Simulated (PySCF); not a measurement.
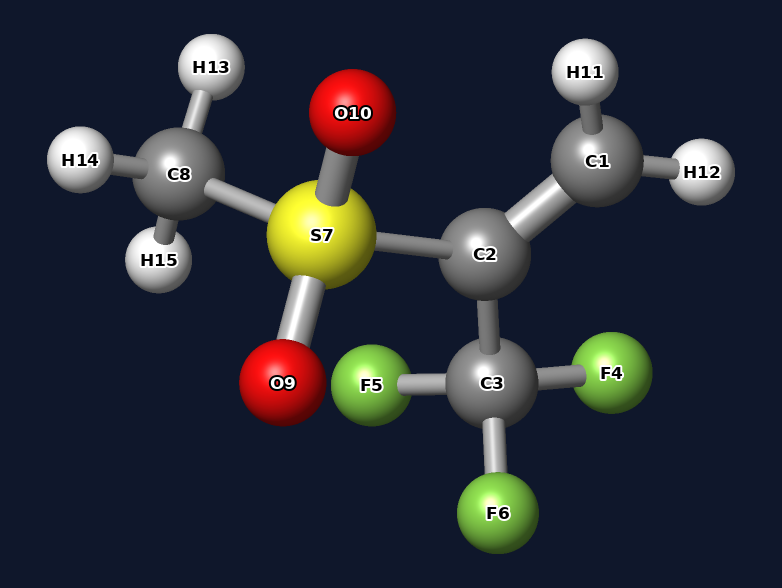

The thickness of each stick grows with its Mayer bond order. Computed geometry: PBE0-D3(BJ)/def2-SVP optimisation. No frequency run is at hand to confirm it as a minimum. Method: PBE0/pcSseg-1 (PySCF 2.14.0).

**Which bond has the highest Mayer bond order?**

C1–C2, 1.94, at a length of 1.330 Å.

List the Mayer bond orders of C1–C2, C1–H11, C1–H12, C2–C3, C2–S7, C3–F4, C3–F5, C3–F6, S7–C8, S7–O9, S7–O10, C8–H13, C8–H14, C8–H15.

```csv
bond,Mayer order,length (Å)
C1–C2,1.94,1.330
C1–H11,0.92,1.093
C1–H12,0.94,1.093
C2–C3,0.92,1.505
C2–S7,0.81,1.801
C3–F4,1.00,1.334
C3–F5,0.97,1.341
C3–F6,1.04,1.324
S7–C8,0.92,1.780
S7–O9,1.74,1.456
S7–O10,1.69,1.459
C8–H13,0.94,1.097
C8–H14,0.93,1.099
C8–H15,0.93,1.096
```

The PBE0/pcSseg-1 NMR shielding run behind this (15 atoms in its input) took 26 s on one thread (processor not recorded).
